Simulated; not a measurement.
# Te2Mo (P6_3/mmc): converging the G0W0 gap

How do accuracy and time trade against each other in G0W0 on Te2Mo (P6_3/mmc)?

Method: G0W0 on PBE, plane waves, PAW.

## 1. The structure

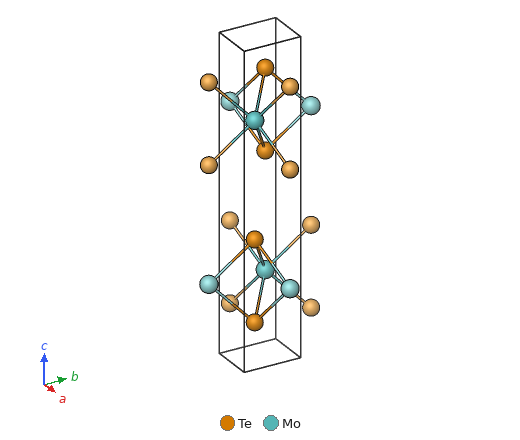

Start, viewed slightly off an axis; tellurium orange, molybdenum teal. Some periodic images of atoms are drawn too.

The cell and positions come from the Crystallography Open Database and are kept as given unless a step says otherwise. Spin-orbit coupling is left out unless a step names it.

## 2. 392 empty bands, screening to 110 eV

Now the one-shot GW correction: screening in the RPA, then the self-energy of the levels asked for. This step takes hard PAW files.

File input.yaml:

```yaml
crystal:
  lattice:
    - [3.5182, 0.0, 0.0]
    - [-1.7591, 3.0468505756, 0.0]
    - [0.0, 0.0, 13.9736]
  atoms:
    - { symbol: Te, position: [0.3333333333, 0.6666666667, 0.621] }
    - { symbol: Te, position: [0.6666666667, 0.3333333333, 0.121] }
    - { symbol: Te, position: [0.3333333333, 0.6666666667, 0.879] }
    - { symbol: Te, position: [0.6666666667, 0.3333333333, 0.379] }
    - { symbol: Mo, position: [0.3333333333, 0.6666666667, 0.25] }
    - { symbol: Mo, position: [0.6666666667, 0.3333333333, 0.75] }
kpoints:
  mp_grid: { grid: [6, 6, 2] }
hamiltonian:
  xc: pbe
  pseudopotentials: { kind: paw, source: dft }
scf:
  occupations: { method: fixed }
gw:
  n_empty_bands: 392
  ecut_chi: 110.0
  qp_bands: [v2, c2]
  qp_kpoints: band_edges
  screening: { model: contour_deformation }
```

Run with:

```bash
$ dft run input.yaml --threads 4 --pin off --max-ram 138240MiB --backend cuda --events-out ev --progress --plain --runs-dir out --devices 1 --max-vram 26GiB
```

Numbers of over 12 decimals in the logs are rounded to 6 here.

The program printed:

```text
GPUs: using 1 of 1 available (devices: 1).
Engine: dft, x86_64-unknown-linux-gnu
Pseudopotentials: kind: paw
Pseudopotential: Te, paw, valence charge 16, recommended cutoff 640 eV (normal), Te.paw
Pseudopotential: Mo, paw, valence charge 14, recommended cutoff 500 eV (normal), Mo.paw
Functional definition: PBE
  parameter kappa = 0.804
  parameter beta = 0.066725
  exchange = pbe_x(kappa = kappa, mu = beta*pi^2/3)
  correlation = pbe_c(beta = beta)
device memory: the entry about to start is reckoned to put 5.6 GiB on a device that reports 70.7 GiB free (of which the cap on the GPU budget leaves the run 26.0 GiB)
GPU FFT provider: cuFFT
GPU libraries: cuBLAS 13.8.2, cuFFT 12.4.0, cuSOLVER 12.3.4
Crystal: 6 atoms, lattice volume = 149.789 Å³
Basis set: ecut = 640 eV, 5559 PW (Γ)
Bands: 56, of which v1, the nominal top of the filled ones, is band 46 counted from 1 (45 counted from 0)
Symmetry: 24 space group operations
Space group: P63/mmc (ITA 194), of the structure as read, at distance tolerance 5.3e-5 Å
k-points: 14 of 72
Non-local potential: Te, projectors of the file, l = 0: 2, l = 1: 2, l = 2: 3, l = 3: 2
Non-local potential: Mo, projectors of the file, l = 0: 3, l = 1: 3, l = 2: 2, l = 3: 2
PAW form: soft (Blöchl's): semilocal exchange-correlation on the pseudo side does not see the compensation charge
PAW one-centre angular grid: Te, 590 points (default); XC on 64 Gauss nodes
PAW one-centre angular grid: Mo, 590 points (default); XC on 64 Gauss nodes
Initial density: superposition of atomic densities (chi_scale 0.1, normalization cell, long waves kept (reshape's long-wave potential 0.01 eV rms))
Initial wavefunctions: pseudopotential atomic-orbital guess
GPU buffer pool allocated for 108000 grid points (all kernels)
GPU transforms: local potential and band sums: pruned to the plane-wave sphere, on 30×30×120
Functional: x = pbe(κ = 0.804, μ = 0.219515), c = pbe(β = 0.066725)
SCF iter   1: F=—  HF=-37846.277984 eV  |F-HF|=—  |Δ(HF+E_count)|=         —  Δρ=5.47e-2  dr2=6.32e0  ethr=3.10e-3  ⟨swp⟩=5.4  Hψ=2591  notcnv=0  defer=79
preconditioner: auto → Resta (q_TF=auto, 2.515 Å⁻¹)  ε∞=6.4  [insulator: Δε(μ)=0.756 eV  Ē_g=7.841 eV  n_scr=52 (ndim 8)  ℏωp=18.2 eV  f_vac=0.008  ε∞_Penn≈6.4]
SCF iter   2: F=—  HF=-37845.188680 eV  |F-HF|=—  |Δ(HF+E_count)|=    1.09e0  Δρ=2.20e-2  dr2=2.76e0  ethr=3.10e-3  ⟨swp⟩=3.1  Hψ=1404  notcnv=0  defer=89
SCF iter   3: F=—  HF=-37844.903514 eV  |F-HF|=—  |Δ(HF+E_count)|=   2.85e-1  Δρ=1.46e-2  dr2=4.36e-1  ethr=3.00e-3  ⟨swp⟩=2.0  Hψ=871  notcnv=0  defer=102
SCF iter   4: F=—  HF=-37844.802138 eV  |F-HF|=—  |Δ(HF+E_count)|=   1.01e-1  Δρ=2.02e-3  dr2=7.46e-3  ethr=4.74e-4  ⟨swp⟩=2.9  Hψ=1089  notcnv=0  defer=107
SCF iter   5: F=—  HF=-37844.803220 eV  |F-HF|=—  |Δ(HF+E_count)|=   1.08e-3  Δρ=7.36e-4  dr2=1.29e-3  ethr=8.11e-6  ⟨swp⟩=3.1  Hψ=1494  notcnv=0  defer=110
SCF iter   6: F=—  HF=-37844.803641 eV  |F-HF|=—  |Δ(HF+E_count)|=   4.22e-4  Δρ=1.74e-4  dr2=1.56e-4  ethr=1.40e-6  ⟨swp⟩=2.0  Hψ=1010  notcnv=0  defer=110
SCF iter   7: F=—  HF=-37844.803710 eV  |F-HF|=—  |Δ(HF+E_count)|=   6.86e-5  Δρ=8.88e-5  dr2=1.29e-5  ethr=1.70e-7  ⟨swp⟩=2.1  Hψ=1028  notcnv=0  defer=107
SCF iter   8: F=—  HF=-37844.803714 eV  |F-HF|=—  |Δ(HF+E_count)|=   4.72e-6  Δρ=1.58e-5  dr2=5.22e-7  ethr=1.40e-8  ⟨swp⟩=2.0  Hψ=1014  notcnv=0  defer=99
SCF iter   9: F=—  HF=-37844.803715 eV  |F-HF|=—  |Δ(HF+E_count)|=   7.20e-7  Δρ=9.11e-6  dr2=1.22e-7  ethr=1.09e-10  ⟨swp⟩=13.2  Hψ=4088  notcnv=0
SCF iter  10: F=-37844.803715 eV  HF=-37844.803715 eV  |F-HF|=1.67e-10  |Δ(HF+E_count)|=   8.37e-9  Δρ=1.11e-6  dr2=1.65e-9  ethr=1.09e-10  ⟨swp⟩=3.0  Hψ=1665  notcnv=0
SCF 1 converged in 10 iterations: F = -37844.803715 eV  dr2 = 1.65e-9
  greatest PAW one-centre occupation: 0.987 electrons in one spin orbital (limit 2), on the Te atom at site 3 (counted from 0), in its partial waves of l = 2
device memory: the entry about to start is reckoned to put 7.0 GiB (of the 7.1 GiB reckoned in all, the device holds 0.1 GiB already) on a device that reports 68.5 GiB free (of which the cap on the GPU budget leaves the run 25.9 GiB)
NSCF: frozen V_eff on 14 k-points
the band table was solved once the SCF had ended and its energy, with any forces and stress, was formed, with the checks that follow a solve (3237 applications of the Hamiltonian). They found nothing against the state; the energy, forces and stress were not computed again (output.eigenvalues in the input reference)
device memory: the entry about to start is reckoned to put 7.1 GiB on a device that reports 68.9 GiB free (of which the cap on the GPU budget leaves the run 26.0 GiB)
NSCF: frozen V_eff on 14 k-points
G₀W₀ screening: q 1/14
[... further progress lines ...]
SCF converged after 10 iterations
Free energy (F): -37844.803715 eV
Harris-Foulkes:  -37844.803715 eV  (|F-HF|=1.67e-10)
Internal energy: -37844.803715 eV  (E = F + TS)
E sigma→0 (E₀):  -37844.803715 eV
Fermi energy:    13.093940 eV
--- Per-component energies (eV) ---
  E_band       = -1086.635905
  E_kinetic    = 3383.815148
  E_local      = -8631.238670  (includes V_loc(G=0)·N_el)
  E_nonlocal   = -1542.573392
  E_hartree    = 3511.019478
  E_xc         = -2334.178983
  E_vxc        = -1362.229806  (∫ρ·V_xc dr)
  E_paw        = -22915.026497  (= ΣΔE_a)
  E_vpaw       = 43.550258  (= ΣTr[D̂ρ^β])
  E_aug_tail   = 0.000816  (compensation charges beyond the density's cutoff)
  E_ewald      = -9316.621616
  E_smearing   = -0.000000  (= −TS)
  E_closure    = 0.000000  (closes the sum)
  Σ components = -37844.803715   (vs F -37844.803715, Δ=0.00e0)
--- Band table (eV; the first three rows and the last of 14) ---
  k-point 0: bands = [... 42 lower, 12.0802, 12.0802, 12.7701, 13.0939, 15.9974, 15.9974, 16.1303, 16.1303, ... 6 higher]
  k-point 1: bands = [... 42 lower, 12.0626, 12.0626, 13.0126, 13.0126, 16.0352, 16.0352, 16.0352, 16.0352, ... 6 higher]
  k-point 2: bands = [... 42 lower, 11.8665, 12.1046, 12.6492, 12.8110, 14.8984, 15.1656, 15.1925, 15.4341, ... 6 higher]
  k-point 13: bands = [... 42 lower, 11.0994, 11.0994, 12.8843, 12.8843, 14.0741, 14.0741, 14.7211, 14.7211, ... 6 higher]
--- G₀W₀: contour deformation, 7 samples at zero and on the imaginary axis and 1 off it, 72 q-points, 392 empty bands' worth ---
  eigenvalues of the whole cell's RPA ε∞ on this k-mesh (on a slab, of 1 + 4πα/V) = 10.6952, 19.7712, 19.7712; static W/v taken at q = 0 is 0.053629
  bands read: the sum over 438 bands ends inside a degenerate multiplet in 1 slot, whose members it reads at an even weight; the widest, k=1: bands 437 to 440 (counted from 1) at 2/4 each
  gw.qp_kpoints: band_edges: 13 of 14 stored k-points solved, in 1 pass; an edge of the gap read off the rows below is read off those points alone
    valence top: of the k-points left out ik 5 came nearest to being solved in a further pass, in band 46 (counted from 1, as in the quasiparticle table): it holds the edge there only if its correction is more favourable than any solved in that band by at least 0.776 eV; those differ by 0.477 eV
    conduction bottom: of the k-points left out ik 5 came nearest to being solved in a further pass, in band 47 (counted from 1, as in the quasiparticle table): it holds the edge there only if its correction is more favourable than any solved in that band by at least 0.479 eV; those differ by 0.299 eV
    ik  band        ε_KS         Σx   Σc(E_QP)       V_xc       Z   E_QP_lin       E_QP  E_QP is
     0    45     12.7701   -16.2160     1.1265   -14.6944  0.7661    12.3719    12.3750  root
     0    46     13.0939   -18.8278     0.3622   -18.5227  0.7253    13.1510    13.1510  root
     0    47     15.9974   -12.6040    -4.0474   -16.8032  0.7297    16.1499    16.1492  root
     0    48     15.9974   -12.6040    -4.0474   -16.8032  0.7297    16.1499    16.1492  root
     1    45     13.0126   -18.2127     0.5601   -17.6107  0.7341    12.9707    12.9707  root
     1    46     13.0126   -18.2127     0.5601   -17.6107  0.7341    12.9707    12.9707  root
     1    47     16.0352   -12.5779    -4.0733   -16.7943  0.7275    16.1790    16.1784  root
     1    48     16.0352   -12.5779    -4.0733   -16.7943  0.7275    16.1790    16.1784  root
     2    45     12.6492   -18.6373     0.6721   -17.9977  0.7228    12.6816    12.6816  root
     2    46     12.8110   -16.2920     1.0553   -14.8651  0.7666    12.4368    12.4394  root
     2    47     14.8984   -13.0667    -3.9770   -17.2358  0.7279    15.0916    15.0904  root
     2    48     15.1656   -13.5299    -4.0336   -17.8544  0.7405    15.4589    15.4565  root
     3    45     12.6952   -17.8967     0.7888   -17.0162  0.7364    12.6034    12.6036  root
     3    46     12.6952   -17.8967     0.7888   -17.0162  0.7364    12.6034    12.6036  root
     3    47     15.0543   -13.2809    -4.0115   -17.5074  0.7277    15.2709    15.2694  root
     3    48     15.0543   -13.2809    -4.0115   -17.5074  0.7277    15.2709    15.2694  root
     4    45     12.1937   -17.8877     1.1959   -16.5515  0.7312    12.0529    12.0534  root
     4    46     12.3395   -18.2387     1.0578   -17.0888  0.7308    12.2474    12.2475  root
     4    47     14.2134   -14.0352    -3.9757   -18.3227  0.7205    14.5275    14.5252  root
     4    48     14.5903   -14.3774    -3.8775   -18.5352  0.7183    14.8729    14.8707  root
     6    45     12.4919   -16.5331     1.0898   -15.1431  0.7543    12.1898    12.1917  root
     6    46     12.7811   -16.9971     0.9374   -15.8045  0.7560    12.5248    12.5260  root
     6    47     14.3620   -16.0711    -4.1286   -20.6422  0.7009    14.8101    14.8044  root
     6    48     14.4208   -15.8022    -4.1671   -20.3911  0.7020    14.8479    14.8425  root
[...]
12    45     12.7882   -17.8470     0.3819   -17.5290  0.7170    12.8521    12.8522  root
    12    46     13.0275   -18.5645     0.2140   -18.4559  0.7168    13.1329    13.1331  root
    12    47     14.0672   -15.3402    -3.9278   -19.6442  0.7095    14.4467    14.4434  root
    12    48     14.0672   -15.3402    -3.9278   -19.6442  0.7095    14.4467    14.4434  root
    13    45     12.8843   -18.0638     0.2936   -17.8509  0.7175    12.9648    12.9650  root
    13    46     12.8843   -18.0638     0.2936   -17.8509  0.7175    12.9648    12.9650  root
    13    47     14.0741   -15.3351    -3.9312   -19.6410  0.7096    14.4521    14.4488  root
    13    48     14.0741   -15.3351    -3.9312   -19.6410  0.7096    14.4521    14.4488  root
```

The job ended after 45 s (1 × NVIDIA H100 80GB HBM3 (shared by 3 runs) with 4 threads of AMD EPYC 7R13 (Zen 3), shared host; peak memory 2.2 GiB; 47 s of CPU time).

This step gave:

* bands summed: 438
* RPA ε∞ on this mesh (eigenvalues): 10.70, 19.77, 19.77
* plane waves in the screening matrix: 353
* q-points in the mesh: 72
* G0W0 gap on the mesh: 0.9875 eV
* k of the valence top: 0, 0, 0
* k of the conduction bottom: 0.1667, 0.1667, 0
* starting gap on the mesh: 0.8261 eV
* Z at the valence top: 0.7253
* Z at the conduction bottom: 0.7379
* least direct G0W0 gap on the computed points: 1.310 eV

The gap on the mesh goes from 0.83 eV to 0.99 eV, a correction of +0.16 eV. Between the two edge states, bare exchange in place of the xc potential would open the gap by 4.04 eV, and correlation takes back 3.88 eV.

## 3. 890 empty bands, screening to 190 eV

Bands and screening cutoff are moved together, since each hides the error of the other.

input.yaml, as its differences from that of step 2:

```diff
@@ -20,4 +20,4 @@
 gw:
-  n_empty_bands: 392
-  ecut_chi: 110.0
+  n_empty_bands: 890
+  ecut_chi: 190.0
   qp_bands: [v2, c2]
```

The program printed:

```text
GPUs: using 1 of 1 available (devices: 1).
[...]
GPU FFT provider: cuFFT
GPU libraries: cuBLAS 13.8.2, cuFFT 12.4.0, cuSOLVER 12.3.4
Crystal: 6 atoms, lattice volume = 149.789 Å³
Basis set: ecut = 640 eV, 5559 PW (Γ)
Bands: 56, of which v1, the nominal top of the filled ones, is band 46 counted from 1 (45 counted from 0)
Symmetry: 24 space group operations
[...]
k-points: 14 of 72
[...]
GPU buffer pool allocated for 108000 grid points (all kernels)
[...]
SCF iter   1: F=—  HF=-37846.277984 eV  |F-HF|=—  |Δ(HF+E_count)|=         —  Δρ=5.47e-2  dr2=6.32e0  ethr=3.10e-3  ⟨swp⟩=5.4  Hψ=2591  notcnv=0  defer=79
[...]
SCF iter  10: F=-37844.803715 eV  HF=-37844.803715 eV  |F-HF|=1.67e-10  |Δ(HF+E_count)|=   8.37e-9  Δρ=1.11e-6  dr2=1.65e-9  ethr=1.09e-10  ⟨swp⟩=3.0  Hψ=1665  notcnv=0
SCF 1 converged in 10 iterations: F = -37844.803715 eV  dr2 = 1.65e-9
[...]
NSCF: frozen V_eff on 14 k-points
[...]
G₀W₀ screening: q 1/14
[... further progress lines ...]
SCF converged after 10 iterations
Free energy (F): -37844.803715 eV
[...]
Internal energy: -37844.803715 eV  (E = F + TS)
E sigma→0 (E₀):  -37844.803715 eV
Fermi energy:    13.093940 eV
[...]
--- Band table (eV; the first three rows and the last of 14) ---
  k-point 0: bands = [... 42 lower, 12.0802, 12.0802, 12.7701, 13.0939, 15.9974, 15.9974, 16.1303, 16.1303, ... 6 higher]
  k-point 1: bands = [... 42 lower, 12.0626, 12.0626, 13.0126, 13.0126, 16.0352, 16.0352, 16.0352, 16.0352, ... 6 higher]
  k-point 2: bands = [... 42 lower, 11.8665, 12.1046, 12.6492, 12.8110, 14.8984, 15.1656, 15.1925, 15.4341, ... 6 higher]
  k-point 13: bands = [... 42 lower, 11.0994, 11.0994, 12.8843, 12.8843, 14.0741, 14.0741, 14.7211, 14.7211, ... 6 higher]
[...]
0    45     12.7701   -16.2160     0.9327   -14.6944  0.7657    12.1736    12.1814  root
     0    46     13.0939   -18.8278     0.1419   -18.5227  0.7214    12.9304    12.9307  root
     0    47     15.9974   -12.6040    -4.2620   -16.8032  0.7289    15.9346    15.9345  root
     0    48     15.9974   -12.6040    -4.2620   -16.8032  0.7289    15.9346    15.9345  root
     1    45     13.0126   -18.2127     0.3469   -17.6107  0.7309    12.7565    12.7575  root
     1    46     13.0126   -18.2127     0.3469   -17.6107  0.7309    12.7565    12.7575  root
     1    47     16.0352   -12.5779    -4.2882   -16.7943  0.7260    15.9637    15.9634  root
     1    48     16.0352   -12.5779    -4.2882   -16.7943  0.7260    15.9637    15.9634  root
[...]
13    45     12.8843   -18.0638     0.0960   -17.8509  0.7141    12.7671    12.7673  root
    13    46     12.8843   -18.0638     0.0960   -17.8509  0.7141    12.7671    12.7673  root
    13    47     14.0741   -15.3351    -4.1462   -19.6410  0.7044    14.2344    14.2338  root
    13    48     14.0741   -15.3351    -4.1462   -19.6410  0.7044    14.2344    14.2338  root
```

Wall time 1.8 min (1 × NVIDIA H100 80GB HBM3 (shared by 3 runs) with 4 threads); peak memory 4.4 GiB; 2.8 min of CPU time.

This step gave:

- bands summed: 936
- RPA ε∞ on this mesh (eigenvalues): 10.65, 19.54, 19.54
- plane waves in the screening matrix: 847
- q-points in the mesh: 72
- G0W0 gap on the mesh: 1.017 eV
- k of the valence top: 0, 0, 0
- k of the conduction bottom: 0.1667, 0.1667, 0
- starting gap on the mesh: 0.8261 eV
- Z at the valence top: 0.7214
- Z at the conduction bottom: 0.7350
- least direct G0W0 gap on the computed points: 1.305 eV

Against the run with 6×6×2 mesh, 392 empty bands, screening to 110 eV, hard PAW files, the gap moves by +0.03 eV.

## 4. 1509 empty bands, screening to 270 eV

input.yaml, as its differences from that of step 3:

```diff
@@ -20,4 +20,4 @@
 gw:
-  n_empty_bands: 890
-  ecut_chi: 190.0
+  n_empty_bands: 1509
+  ecut_chi: 270.0
   qp_bands: [v2, c2]
```

The program printed:

```text
GPUs: using 1 of 1 available (devices: 1).
[...]
GPU FFT provider: cuFFT
GPU libraries: cuBLAS 13.8.2, cuFFT 12.4.0, cuSOLVER 12.3.4
Crystal: 6 atoms, lattice volume = 149.789 Å³
Basis set: ecut = 640 eV, 5559 PW (Γ)
Bands: 56, of which v1, the nominal top of the filled ones, is band 46 counted from 1 (45 counted from 0)
Symmetry: 24 space group operations
[...]
k-points: 14 of 72
[...]
1    48     16.0352   -12.5779    -4.3727   -16.7943  0.7260    15.8798    15.8790  root
[...]
13    45     12.8843   -18.0638     0.0037   -17.8509  0.7128    12.6743    12.6750  root
    13    46     12.8843   -18.0638     0.0037   -17.8509  0.7128    12.6743    12.6750  root
    13    47     14.0741   -15.3351    -4.2515   -19.6410  0.7023    14.1285    14.1284  root
    13    48     14.0741   -15.3351    -4.2515   -19.6410  0.7023    14.1285    14.1284  root
[key lines of the parts left out:]
SCF converged after 10 iterations
Free energy (F): -37844.803715 eV
Fermi energy:    13.093940 eV
```

Wall time 3.4 min (1 × NVIDIA H100 80GB HBM3 (shared by 3 runs) with 4 threads); peak memory 8.7 GiB; 5.7 min of CPU time.

Numbers from this step:

- bands summed: 1555
- RPA ε∞ on this mesh (eigenvalues): 10.64, 19.46, 19.46
- plane waves in the screening matrix: 1513
- G0W0 gap on the mesh: 1.029 eV
- k of the valence top: 0, 0, 0
- k of the conduction bottom: 0.1667, 0.1667, 0
- starting gap on the mesh: 0.8261 eV
- least direct G0W0 gap on the computed points: 1.297 eV

Against the run with 6×6×2 mesh, 890 empty bands, screening to 190 eV, hard PAW files, the gap moves by +0.013 eV.

## 5. 2519 empty bands, screening to 380 eV

input.yaml, as its differences from that of step 4:

```diff
@@ -20,4 +20,4 @@
 gw:
-  n_empty_bands: 1509
-  ecut_chi: 270.0
+  n_empty_bands: 2519
+  ecut_chi: 380
   qp_bands: [v2, c2]
```

The program printed:

```text
GPUs: using 1 of 1 available (devices: 1).
[...]
GPU FFT provider: cuFFT
GPU libraries: cuBLAS 13.8.2, cuFFT 12.4.0, cuSOLVER 12.3.4
Crystal: 6 atoms, lattice volume = 149.789 Å³
Basis set: ecut = 640 eV, 5559 PW (Γ)
Bands: 56, of which v1, the nominal top of the filled ones, is band 46 counted from 1 (45 counted from 0)
Symmetry: 24 space group operations
[...]
k-points: 14 of 72
[...]
1    48     16.0352   -12.5779    -4.4262   -16.7943  0.7260    15.8268    15.8254  root
[...]
13    45     12.8843   -18.0638    -0.0642   -17.8509  0.7120    12.6058    12.6071  root
    13    46     12.8843   -18.0638    -0.0642   -17.8509  0.7120    12.6058    12.6071  root
    13    47     14.0741   -15.3351    -4.3307   -19.6410  0.7012    14.0493    14.0493  root
    13    48     14.0741   -15.3351    -4.3307   -19.6410  0.7012    14.0493    14.0493  root
[key lines of the parts left out:]
SCF converged after 10 iterations
Free energy (F): -37844.803715 eV
Fermi energy:    13.093940 eV
```

Elapsed: 11 min, on 1 × NVIDIA H100 80GB HBM3 (shared by 3 runs) with 4 threads; peak memory 19 GiB; 22 min of CPU time.

Numbers from this step:

- bands summed: 2565
- RPA ε∞ on this mesh (eigenvalues): 10.63, 19.42, 19.42
- plane waves in the screening matrix: 2541
- G0W0 gap on the mesh: 1.039 eV
- k of the valence top: 0, 0, 0
- k of the conduction bottom: 0.1667, 0.1667, 0
- starting gap on the mesh: 0.8261 eV
- least direct G0W0 gap on the computed points: 1.289 eV

Against the run with 6×6×2 mesh, 1509 empty bands, screening to 270 eV, hard PAW files, the gap moves by +0.009 eV.

(Continued in part 2 of 2.)

[Paths, hosts, dates, memory and timing lines, banners, echoed tables and standing remarks are left out of the program output.]

[Logs are printed without paths, hosts, clocks, repeated set-up lines and the standing remarks that a program may print on its own settings, such as how far it seeks lower states.]

[Runs of the session that timed out or met a known fault of the program may be left out.]

[Cells called generated may have been cut or substituted from an entry of the Crystallography Open Database or the Materials Project.]

[Hosts, paths, dates, database ids (printed as entryN), source tags and the programs' standing remarks are cut or masked in the printed files.]
